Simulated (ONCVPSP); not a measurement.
**Bromine: generating and testing an ONCV potential**

Aim: build the potential from the settings below, then test how well it stands in for the atom: other configurations, scattering, ghost states and the plane-wave cutoff that it needs.

Program: ONCVPSP 4.0.1. Reference atom: PBE, scalar-relativistic, spherical and spin-unpolarised. All values are calculated.

15 further runs of the same task are left out: 5 that didn't finish, 10 set aside as unsound or not needed.

## Step 1: The design

The settings as typed:

* element: bromine (Br, Z = 35)
* type: optimised norm-conserving Vanderbilt (ONCV)
* frozen core: [Ne]
* valence charge: 25
* reference configuration: 3s2 3p6 3d10 4s1.75 4p5.25
* partial waves: 3s+4s: rc 1.05 bohr, ncon 3, nbas 7, qcut 11.3 1/bohr, 3 projectors, debl 0.7 Ha; 3p+4p: rc 0.90 bohr, ncon 4, nbas 8, qcut 19.2 1/bohr, 2 projectors; 3d: rc 0.90 bohr, ncon 5, nbas 9, qcut 19.5 1/bohr, 2 projectors, debl 2.1 Ha; f scattering state at 0.45 Ha: rc 0.85 bohr, ncon 4, nbas 7, qcut 14.1 1/bohr, 2 projectors, debl 0.3 Ha
* local potential: polynomial inside 0.55 bohr (lpopt 5, dvloc0 3 Ha)
* core correction: Teter function fitted to the true core (icmod 2), fcfact 0.55

An earlier all-electron run gives the scale for the radii.

All-electron outer shells of the reference configuration (PBE, scalar-relativistic, ld1.x):

| shell | level (eV) | outermost node (bohr) | outermost maximum (bohr) |
| --- | --- | --- | --- |
| 2s | -1733.50 | 0.06 | 0.16 |
| 2p | -1528.96 | – | 0.13 |
| 3s | -238.48 | 0.23 | 0.48 |
| 3p | -173.89 | 0.21 | 0.48 |
| 3d | -67.11 | – | 0.43 |
| 4s | -20.34 | 0.67 | 1.41 |
| 4p | -8.01 | 0.70 | 1.66 |

## Step 2: Generation

Br.dat reads:

```
# ATOM AND REFERENCE CONFIGURATION
# atsym  z   nc   nv     iexc    psfile
  Br 35.00    3    5        4      upf
#
#   n    l    f
    1    0    2.00
    2    0    2.00
    2    1    6.00
    3    0    2.00
    3    1    6.00
    3    2   10.00
    4    0    1.75
    4    1    5.25
#
# PSEUDOPOTENTIAL AND OPTIMIZATION
# lmax
    3
#
#   l,   rc,      ep,       ncon, nbas, qcut
    0    1.05    0.00    3    7   11.30
    1    0.90    0.00    4    8   19.20
    2    0.90    0.00    5    9   19.50
    3    0.85    0.45    4    7   14.10
#
# LOCAL POTENTIAL
# lloc, lpopt,  rc(5),   dvloc0
    4    5    0.55    3.00
#
# VANDERBILT-KLEINMAN-BYLANDER PROJECTORs
# l, nproj, debl
    0    3    0.70
    1    2    2.60
    2    2    2.10
    3    2    0.30
#
# MODEL CORE CHARGE
# icmod, fcfact, rcfact
    2    0.55    1.15
#
# LOG DERIVATIVE ANALYSIS
# epsh1, epsh2, depsh
  -10.00    5.00    0.04
#
# OUTPUT GRID
# rlmax, drl
    6.00    0.01
#
# TEST CONFIGURATIONS
# ncnf
    4
# nvcnf
#   n    l    f
    5
    3    0    2.00
    3    1    6.00
    3    2   10.00
    4    0    2.00
    4    1    5.00
#
    5
    3    0    2.00
    3    1    6.00
    3    2   10.00
    4    0    2.00
    4    1    4.00
#
    5
    3    0    2.00
    3    1    6.00
    3    2   10.00
    4    0    2.00
    4    1    3.00
#
    5
    3    0    1.00
    3    1    6.00
    3    2   10.00
    4    0    2.00
    4    1    5.00
#
```

Launch:

```bash
$ oncvpsp.x < Br.dat > Br.out
```

The output, Br.out (without the consistency checks and plot data):

```text
ONCVPSP  (Optimized Norm-Conservinng Vanderbilt PSeudopotential)
scalar-relativistic version 4.0.1

#   n    l    f        energy (Ha)
    1    0    2.00    -4.8944722E+02
    2    0    2.00    -6.3704929E+01
    2    1    6.00    -5.6188058E+01
    3    0    2.00    -8.7638812E+00
    3    1    6.00    -6.3904186E+00
    3    2   10.00    -2.4662732E+00
    4    0    1.75    -7.4736366E-01
    4    1    5.25    -2.9445784E-01

Reference configufation results
  iterations    24
  all-electron total energy (Ha)   -2.60629973D+03

Begin loop to  construct optimized pseudo wave functions
and semi-local pseudopoentials for all angular momenta

WARNING wellstate: negative energy specified for n= 5 l=  0
WARNING scattering state with energy  0.25000000
WARNING will be used for the first projector

   Wellstate for l =  0  n =  5
     eigenvalue =   0.2500
     asymptotic potential =   0.7500
     half-point radius =  5.1890

Calculating optimized projector #   1

 for l=   0

    Fraction of norm inside rc  0.980141
    Optimizing pswf for qcut=  11.31 a_B^-1,  ecut=  63.94 Ha
    Residual kinetic energy error=  1.63D-06 Ha

    Energy error per electron        Cutoff
         Ha          eV             Ha
         0.01000     0.27211       21.84
         0.00100     0.02721       27.34
         0.00010     0.00272       46.20
         0.00001     0.00027       55.83

Calculating optimized projector #   2

 for l=   0

    Fraction of norm inside rc  0.124399
    Optimizing pswf for qcut=  11.31 a_B^-1,  ecut=  63.94 Ha
    Residual kinetic energy error=  8.60D-06 Ha

    Energy error per electron        Cutoff
         Ha          eV             Ha
         0.01000     0.27211       19.00
         0.00100     0.02721       38.88
         0.00010     0.00272       53.25
         0.00001     0.00027       63.86

Calculating optimized projector #   3

 for l=   0

    Fraction of norm inside rc  0.030753
    Optimizing pswf for qcut=  11.31 a_B^-1,  ecut=  63.94 Ha
    Residual kinetic energy error=  2.67D-06 Ha

    Energy error per electron        Cutoff
         Ha          eV             Ha
         0.01000     0.27211       15.40
         0.00100     0.02721       22.14
         0.00010     0.00272       47.65
         0.00001     0.00027       58.40

Calculating optimized projector #   1

 for l=   1

    Fraction of norm inside rc  0.921792
    Optimizing pswf for qcut=  19.19 a_B^-1,  ecut= 184.17 Ha
    Residual kinetic energy error=  1.94D-08 Ha

    Energy error per electron        Cutoff
         Ha          eV             Ha
         0.01000     0.27211       65.94
         0.00100     0.02721       84.00
         0.00010     0.00272      100.90
         0.00001     0.00027      116.10

Calculating optimized projector #   2

 for l=   1

    Fraction of norm inside rc  0.039435
    Optimizing pswf for qcut=  19.19 a_B^-1,  ecut= 184.17 Ha
    Residual kinetic energy error=  1.21D-09 Ha

    Energy error per electron        Cutoff
         Ha          eV             Ha
         0.01000     0.27211       48.21
         0.00100     0.02721       65.97
         0.00010     0.00272       81.26
         0.00001     0.00027       94.41

WARNING wellstate: negative energy specified for n= 4 l=  2
WARNING scattering state with energy  0.25000000
WARNING will be used for the first projector

   Wellstate for l =  2  n =  4
     eigenvalue =   0.2500
     asymptotic potential =   0.7500
     half-point radius =  5.9132

Calculating optimized projector #   1

 for l=   2

    Fraction of norm inside rc  0.868066
    Optimizing pswf for qcut=  19.52 a_B^-1,  ecut= 190.45 Ha
    Residual kinetic energy error=  2.88D-06 Ha

    Energy error per electron        Cutoff
         Ha          eV             Ha
         0.01000     0.27211      131.65
         0.00100     0.02721      152.86
         0.00010     0.00272      169.27
         0.00001     0.00027      182.75

Calculating optimized projector #   2

 for l=   2

    Fraction of norm inside rc  0.013468
    Optimizing pswf for qcut=  19.52 a_B^-1,  ecut= 190.45 Ha
    Residual kinetic energy error=  3.38D-07 Ha

    Energy error per electron        Cutoff
         Ha          eV             Ha
         0.01000     0.27211       92.49
         0.00100     0.02721      124.14
         0.00010     0.00272      148.97
         0.00001     0.00027      168.18

   Wellstate for l =  3  n =  4
     eigenvalue =   0.4500
     asymptotic potential =   0.9500
     half-point radius =  7.7115

   Wellstate for l =  3  n =  5
     eigenvalue =   0.7500
     asymptotic potential =   1.2500
     half-point radius =  8.2036

Calculating optimized projector #   1

 for l=   3

    Fraction of norm inside rc  0.000073
    Optimizing pswf for qcut=  14.08 a_B^-1,  ecut=  99.06 Ha
    Residual kinetic energy error=  6.08D-08 Ha

    Energy error per electron        Cutoff
         Ha          eV             Ha
         0.01000     0.27211        1.74
         0.00100     0.02721        5.77
         0.00010     0.00272       19.64
         0.00001     0.00027       45.76

Calculating optimized projector #   2

 for l=   3

    Fraction of norm inside rc  0.000312
    Optimizing pswf for qcut=  14.08 a_B^-1,  ecut=  99.06 Ha
    Residual kinetic energy error=  2.39D-07 Ha

    Energy error per electron        Cutoff
         Ha          eV             Ha
         0.01000     0.27211        3.81
         0.00100     0.02721       13.12
         0.00010     0.00272       36.16
         0.00001     0.00027       64.40

Construct Vanderbilt / Kleinmman-Bylander projectors

B matrix Hermiticity error, ll=   0
   1   2    2.0991E-03
   1   3   -1.1499E-03
   2   3    5.2971E-05

  Orthonormal projector coefficients  3.4851E+01  8.8924E+00  1.3736E+00

B matrix Hermiticity error, ll=   1
   1   2    1.1956E-03

  Orthonormal projector coefficients  1.5240E+01  2.4895E+00

B matrix Hermiticity error, ll=   2
   1   2    2.6521E-04

  Orthonormal projector coefficients -1.7336E+01 -5.5997E+00

B matrix Hermiticity error, ll=   3
   1   2    1.7655E-08

  Orthonormal projector coefficients -1.8252E+02 -3.3073E+00

Model core correction analysis
  based on d2Exc/dn_idn_j

d2excae - all-electron derivatives

   -5.104482D-02   -4.818459D-02   -4.036841D-02   -3.818432D-03
   -2.137542D-03
   -4.818470D-02   -4.733353D-02   -4.008966D-02   -4.253629D-03
   -2.420128D-03
   -4.036870D-02   -4.008983D-02   -4.101182D-02   -5.879641D-03
   -3.271978D-03
   -3.818340D-03   -4.253509D-03   -5.879451D-03   -3.033106D-02
   -2.427085D-02
   -2.137541D-03   -2.420116D-03   -3.271946D-03   -2.427102D-02
   -2.363239D-02

d2excps - pseudofunction derivatives with no core correction

   -6.467741D-02   -4.892030D-02   -4.425004D-02   -5.980318D-03
   -2.576106D-03
   -4.892183D-02   -4.756654D-02   -4.504699D-02   -4.374493D-03
   -2.506589D-03
   -4.425098D-02   -4.504704D-02   -4.389245D-02   -5.953149D-03
   -3.505421D-03
   -5.980646D-03   -4.374366D-03   -5.952958D-03   -3.058867D-02
   -2.430090D-02
   -2.576239D-03   -2.506576D-03   -3.505395D-03   -2.430108D-02
   -2.364082D-02

rms 2nd derivative error    3.373656E-03

amplitude prefactor, scale prefactor
    9.8557    1.2144

d2excps - pseudofunction derivatives with core correction

   -4.547421D-02   -4.441751D-02   -4.243295D-02   -3.659272D-03
   -2.181407D-03
   -4.441744D-02   -4.583574D-02   -4.420637D-02   -3.831425D-03
   -2.345735D-03
   -4.243292D-02   -4.420640D-02   -4.347191D-02   -5.725157D-03
   -3.418287D-03
   -3.659165D-03   -3.831289D-03   -5.724966D-03   -3.030939D-02
   -2.425446D-02
   -2.181396D-03   -2.345718D-03   -3.418261D-03   -2.425463D-02
   -2.362678D-02

rms 2nd derivative error    2.103716E-03

Pseudoatom total energy -414.466070

Diagnostic tests using Vanderbilt-Kleinman-Bylander pseudopotentials
  1 or more projectors used as specified by nproj input data

   l    rcore       rmatch      e in        delta e   norm test  slope test

   0   1.0556448   1.0876965  -8.7638812   0.0000293   1.0004231   1.0003699
   0   1.0556448   1.0876965  -0.7473637   0.0000314   1.0000899   1.0000358
   0   1.0556448   1.0876965   0.2500000   0.0001913   1.0003829   1.0003829

   1   0.9035877   0.9310226  -6.3904186   0.0000345   1.0003380   1.0003604
   1   0.9035877   0.9310226  -0.2944578   0.0000468   1.0001678   1.0001302

   2   0.9035877   0.9310226  -2.4662732  -0.0000500   1.0002913   1.0003353
   2   0.9035877   0.9310226   0.2500000   0.0000004   1.0005495   1.0005495

   3   0.8511195   0.8769613   0.4500000   0.0002130   1.0001855   1.0001855
   3   0.8511195   0.8769613   0.7500000   0.0002201   1.0001966   1.0001966

 Testing for bound ghosts
   n   l    E NL Schr. Eq   E Basis Diag.   E Cutoff

   1   0       -8.763852       -8.763857    237.90
   2   0       -0.747332       -0.684581    237.90

   2   1       -6.390384       -6.390372    372.39
   3   1       -0.294411        0.037465    372.39

   3   2       -2.466323       -2.465796    543.79

 Testing for highly-localized positive-energy ghosts
       l    <radius>/rc     E Basis Diag.   E Cutoff

       3        0.828673       20.054089    402.74  WARNING - GHOST(+)

Test configuration 0

   n   l     f        eae           eps        diff
   1   0  2.0000 -489.44721700
   2   0  2.0000  -63.70492920
   2   1  6.0000  -56.18805798
   3   0  2.0000   -8.76388121   -8.76385193    2.93D-05
   3   1  6.0000   -6.39041856   -6.39038409    3.45D-05
   3   2 10.0000   -2.46627322   -2.46632326   -5.00D-05
   4   0  1.7500   -0.74736366   -0.74733227    3.14D-05
   4   1  5.2500   -0.29445784   -0.29441100    4.68D-05

    Total energies and differences
      AE_ref= -2.60629973D+03  AE_tst= -2.60629973D+03  dif=  0.00D+00
      PS_ref= -4.14466070D+02  PS_tst= -4.14466070D+02  dif= -9.66D-13
      PSP excitation error=  9.66D-13

Test configuration 1

   n   l     f        eae           eps        diff
   1   0  2.0000 -489.43222259
   2   0  2.0000  -63.69027665
   2   1  6.0000  -56.17347329
   3   0  2.0000   -8.74909825   -8.74861925    4.79D-04
   3   1  6.0000   -6.37571341   -6.37550655    2.07D-04
   3   2 10.0000   -2.45184156   -2.45176648    7.51D-05
   4   0  2.0000   -0.73992800   -0.73986656    6.14D-05
   4   1  5.0000   -0.28883916   -0.28879196    4.72D-05

    Total energies and differences
      AE_ref= -2.60629973D+03  AE_tst= -2.60641272D+03  dif= -1.13D-01
      PS_ref= -4.14466070D+02  PS_tst= -4.14579071D+02  dif= -1.13D-01
      PSP excitation error=  9.27D-06

Test configuration 2

   n   l     f        eae           eps        diff
   1   0  2.0000 -489.85009186
   2   0  2.0000  -64.10483209
   2   1  6.0000  -56.58846601
   3   0  2.0000   -9.16127904   -9.16085334    4.26D-04
   3   1  6.0000   -6.78781641   -6.78753971    2.77D-04
   3   2 10.0000   -2.86339271   -2.86327089    1.22D-04
   4   0  2.0000   -1.11700682   -1.11692626    8.06D-05
   4   1  4.0000   -0.64203818   -0.64196370    7.45D-05

    Total energies and differences
      AE_ref= -2.60629973D+03  AE_tst= -2.60595137D+03  dif=  3.48D-01
      PS_ref= -4.14466070D+02  PS_tst= -4.14117698D+02  dif=  3.48D-01
      PSP excitation error= -1.04D-05

Test configuration 3

   n   l     f        eae           eps        diff
   1   0  2.0000 -490.33541981
   2   0  2.0000  -64.58373501
   2   1  6.0000  -57.06818863
   3   0  2.0000   -9.63552652   -9.63535373    1.73D-04
   3   1  6.0000   -7.26187731   -7.26153360    3.44D-04
   3   2 10.0000   -3.33636511   -3.33620138    1.64D-04
   4   0  2.0000   -1.53753508   -1.53744848    8.66D-05
   4   1  3.0000   -1.03727758   -1.03717096    1.07D-04

    Total energies and differences
      AE_ref= -2.60629973D+03  AE_tst= -2.60511493D+03  dif=  1.18D+00
      PS_ref= -4.14466070D+02  PS_tst= -4.13281205D+02  dif=  1.18D+00
      PSP excitation error= -6.60D-05

Test configuration 4

   n   l     f        eae           eps        diff
   1   0  2.0000 -490.62065212
   2   0  2.0000  -64.75317917
   2   1  6.0000  -57.24718053
   3   0  1.0000   -9.66671538   -9.71139350   -4.47D-02
   3   1  6.0000   -7.28560673   -7.30308494   -1.75D-02
   3   2 10.0000   -3.34708704   -3.35983177   -1.27D-02
   4   0  2.0000   -1.21921232   -1.22157154   -2.36D-03
   4   1  5.0000   -0.71050121   -0.71068652   -1.85D-04

    Total energies and differences
      AE_ref= -2.60629973D+03  AE_tst= -2.59721605D+03  dif=  9.08D+00
      PS_ref= -4.14466070D+02  PS_tst= -4.05358321D+02  dif=  9.11D+00
      PSP excitation error= -2.41D-02
```

Wall time 5.9 s (1 thread of AMD EPYC 9R45, shared host).

The projector energies used in the s channel were -8.764, -0.747, 0.250 Ha; the program set a typed value aside. The projector energies used in the d channel were -2.466, 0.250 Ha; the program set a typed value aside.

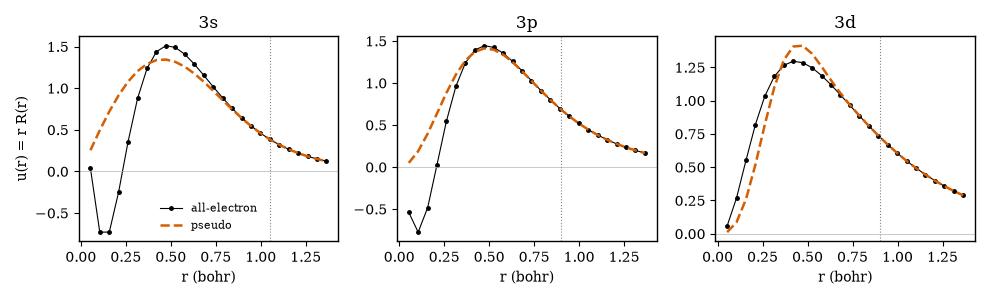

Bound waves of the atom and their pseudo partners (3s, 3p, 3d), with the matching radii dotted. The curves join 26 sampled radii, too few to resolve the innermost nodes.

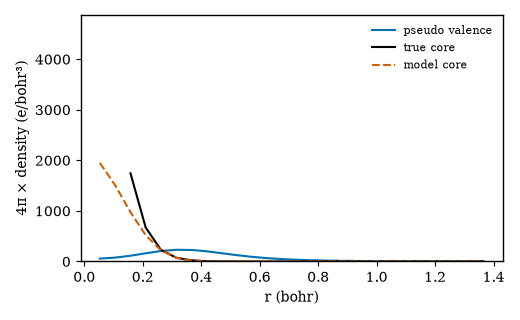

Valence density, true core and model core. The true core is left out near the nucleus, where the program caps it.

## Step 3: Transferability, from the output's test configurations

Excitation and ionisation energies from 3s2 3p6 3d10 4s1.75 4p5.25, with the error of the potential.

| valence configuration | charge | ΔE all-electron (eV) | error AE − PS (meV) |
| --- | --- | --- | --- |
| 3s2 3p6 3d10 4s2 4p5 | 0 | -3.075 | +0.3 |
| 3s2 3p6 3d10 4s2 4p4 | +1 | 9.479 | -0.3 |
| 3s2 3p6 3d10 4s2 4p3 | +2 | 32.240 | -1.8 |
| 3s1 3p6 3d10 4s2 4p5 | +1 | 247.179 | -656 |

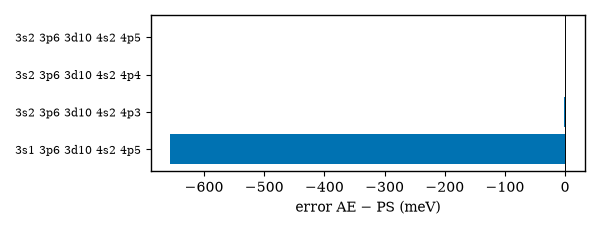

Error of the potential in each test configuration.

## Step 4: Does it scatter like the atom?

Taken from the files of the generation run. The phase is arctan(r·R′/R) of the radial function R, unwrapped, with energies in Ha. A pole is an energy at which the radial function vanishes at the test radius. The pseudo phase is shifted by a multiple of π to meet the all-electron one at the reference energy. Levels narrower than the energy grid can be missing from the poles. The last column is the largest difference on the grid between −0.5 and +0.5 Ha.

```tsv
channel	radius (bohr)	reference (Ha)	poles AE	poles PS	window around the reference with phases within 0.05 rad (Ha)	largest difference near zero (rad)
s	1.07	-0.75	-8.28	-8.28	the whole range	0.000
p	0.91	-0.29	-4.84	-4.84	the whole range	0.000
d	0.91	-2.47	-0.94	-0.94	the whole range	0.000
f	0.86	0.45	none	none	the whole range	0.000
```

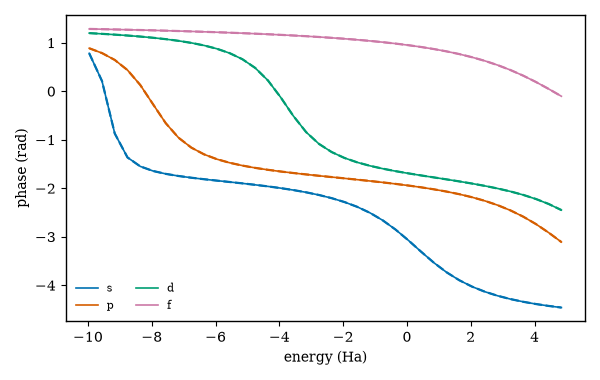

All-electron (solid) and pseudo (dashed) phases against energy.

## Step 5: Plane-wave cutoff and ghosts

From the same output: the cutoffs (Ha) at which the residual kinetic energy of the hardest occupied pseudo-wave falls to 1 and 0.1 mHa per electron are 153 Ha and 169 Ha.

The program's own ghost test: no bound ghost flagged; GHOST(+) flagged for f at 545.7 eV.

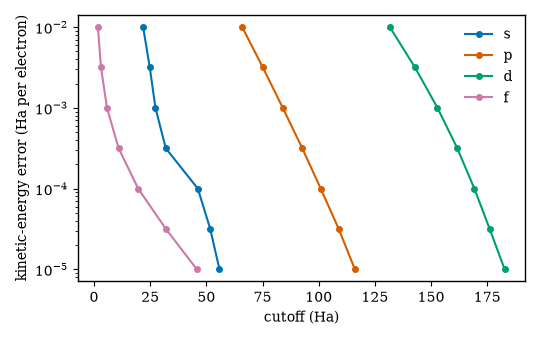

Convergence profile of the first projector's wave in each channel.

## Step 6: Results

| quantity | value |
| --- | --- |
| cutoffs for 1 and 0.1 mHa per electron, occupied waves | 153 Ha and 169 Ha |
| bound ghosts | none found |
| GHOST(+) flags | f at 546 eV |
| largest test error (AE − PS) | -656 meV, for 3s1 3p6 3d10 4s2 4p5 |
| largest phase difference near zero energy, channels read | 0.000 rad |
| rms error of d²Exc/dn², without and with the model core | 3.37 and 2.10 mHa |
| projector energies reset by the program | s: -8.764, -0.747, 0.250 Ha; d: -2.466, 0.250 Ha |

In words: By total energies transferability is fair for so large an energy: the largest error is 656 meV on 247.2 eV, for 3s1 3p6 3d10 4s2 4p5. That test lies far up in energy; among those under 40 eV, nearer to bonding, the largest error is 1.8 meV. The potential is very hard: the looser tolerance needs 153 Ha. At the looser tolerance the 3d wave is the slowest; 3p needs 84 Ha. It is free of bound ghosts as far as tested. Near zero energy the phases of the channels with partial waves agree within 0.001 rad. The program also flags highly localised states, GHOST(+) (f). All of this concerns the isolated atom, not yet a solid.
